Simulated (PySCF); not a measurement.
# One shape, several levels: C3H7P (SMILES CP1CC1)

Wanted: a comparison of 3 runs (B3LYP/pc-0, B3LYP/pc-1, B3LYP/aug-pc-1) of C3H7P. The job is set up through a Python script.

Program for the calculation: PySCF 2.14.0.

### 1 The molecule

The species is C3H7P (11 atoms), meant as a singlet with charge 0. As SMILES, `CP1CC1`. The coordinates come from a GFN2-xTB relaxation.

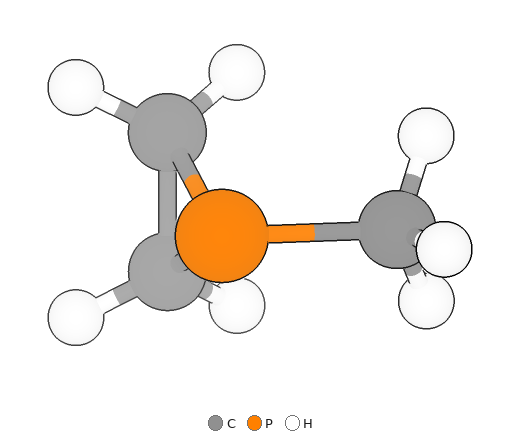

Viewed from a chosen angle; carbon grey, phosphorus orange, hydrogen white.

### 2 A single-point energy at B3LYP/pc-0 (run 1)

geometry.xyz reads:

```xyz
11
C3H7P
C     -0.959010     1.280880    -0.328080
P      0.626980     0.822160     0.544110
C      0.296600    -0.961780     0.880670
C      1.064960    -0.710050    -0.385560
H     -0.893780     1.068830    -1.393010
H     -1.115900     2.350270    -0.198820
H     -1.808150     0.753520     0.101140
H     -0.723040    -1.313010     0.794830
H      0.837460    -1.408040     1.704380
H      2.109360    -0.992180    -0.392110
H      0.564530    -0.890620    -1.327560
```

input.py reads:

```python
from pyscf import gto, dft

molecule = gto.Mole()
molecule.atom = 'geometry.xyz'
molecule.basis = 'pc-0'
molecule.charge = 0
molecule.spin = 0
molecule.verbose = 3
molecule.max_memory = 1860
molecule.build()

mf = dft.RKS(molecule, xc='b3lyp')
mf.conv_tol = 1e-10
mf.grids.level = 4
mf.kernel()
if not mf.converged:
    mf = mf.newton().run(mf.mo_coeff, mf.mo_occ)

e_final = mf.e_tot
print('E(%s) = %.9f' % ('B3LYP', e_final))
```

Command:

```console
OMP_NUM_THREADS=1 python input.py
```

Log:

```text
converged SCF energy = -459.399858837638
E(B3LYP) = -459.399858838
```

Run time: 11 s. Hardware: 1 thread of Arm Neoverse V1, shared host; peak memory 0.31 GiB.

### 3 A single-point energy at B3LYP/pc-1 (run 2)

calc.py reads:

```python
from pyscf import gto, dft

molecule = gto.M(
    atom='''
C   -0.959010   1.280880  -0.328080
P    0.626980   0.822160   0.544110
C    0.296600  -0.961780   0.880670
C    1.064960  -0.710050  -0.385560
H   -0.893780   1.068830  -1.393010
H   -1.115900   2.350270  -0.198820
H   -1.808150   0.753520   0.101140
H   -0.723040  -1.313010   0.794830
H    0.837460  -1.408040   1.704380
H    2.109360  -0.992180  -0.392110
H    0.564530  -0.890620  -1.327560
''',
    max_memory=1860,
    charge=0,
    verbose=3,
    basis='pc-1',
)

mf = dft.RKS(molecule, xc='b3lyp')
mf.conv_tol = 1e-10
mf.grids.level = 4
mf.kernel()
if not mf.converged:
    mf = mf.newton().run(mf.mo_coeff, mf.mo_occ)

e_tot = mf.e_tot
print('E(%s) = %.9f' % ('B3LYP', e_tot))
```

Command:

```console
OMP_NUM_THREADS=1 python calc.py
```

Log:

```text
converged SCF energy = -459.85646849852
E(B3LYP) = -459.856468499
```

Run time: 20 s. Hardware: 1 thread of Arm Neoverse V1, shared host; peak memory 0.48 GiB.

### 4 The energy at B3LYP/aug-pc-1 (run 3)

job.py reads:

```python
# CP1CC1
from pyscf import gto, dft

mol = gto.Mole()
mol.atom = '''
C     -1.812266     2.420512    -0.619981
P      1.184820     1.553657     1.028219
C      0.560493    -1.817501     1.664225
C      2.012483    -1.341800    -0.728603
H     -1.688999     2.019796    -2.632407
H     -2.108745     4.441367    -0.375715
H     -3.416908     1.423946     0.191127
H     -1.366348    -2.481229     1.502011
H      1.582570    -2.660810     3.220811
H      3.986113    -1.874948    -0.740981
H      1.066807    -1.683028    -2.508725
'''
mol.spin = 0
mol.max_memory = 1860
mol.verbose = 4
mol.unit = 'bohr'
mol.basis = 'aug-pc-1'
mol.build()

mf = dft.RKS(mol)
mf.xc = 'b3lyp'
mf.conv_tol = 1e-10
mf.grids.level = 4
mf.kernel()
if not mf.converged:
    mf = mf.newton().run(mf.mo_coeff, mf.mo_occ)

energy = mf.e_tot
print(f'total energy: {energy:.8f} hartree')
```

Command:

```console
OMP_NUM_THREADS=1 python job.py
```

Log:

```text
PySCF version 2.14.0

[... 79 lines left out ...]
converged SCF energy = -459.863804067001
total energy: -459.86380407 hartree
```

Wall time 44 s (1 thread of Arm Neoverse V1, shared host); peak memory 1.2 GiB.

### 5 All runs side by side

```tsv
run	level	energy (Eh)	dipole moment (D)	HOMO energy (eV)	LUMO energy (eV)	wall time
1	B3LYP/pc-0	-459.399859	1.10	-6.64	0.97	11 s
2	B3LYP/pc-1	-459.856468	1.13	-6.79	0.54	20 s
3	B3LYP/aug-pc-1	-459.863804	1.20	-6.84	-0.21	44 s
```

### 6 What came out

| quantity | value |
| --- | --- |
| run 3: total energy | -459.86380 Eh |
| run 3: dipole moment | 1.20 D |
| run 3: HOMO energy | -6.84 eV |
| run 3: LUMO energy | -0.21 eV |
| run 3: HOMO–LUMO gap | 6.63 eV |

What this shows: The dipole moment (its size) runs from 1.10 D (B3LYP/pc-0) to 1.20 D (B3LYP/aug-pc-1). The HOMO–LUMO gap runs from 6.63 eV (B3LYP/aug-pc-1) to 7.61 eV (B3LYP/pc-0). All runs together took 76 s, the longest 44 s.
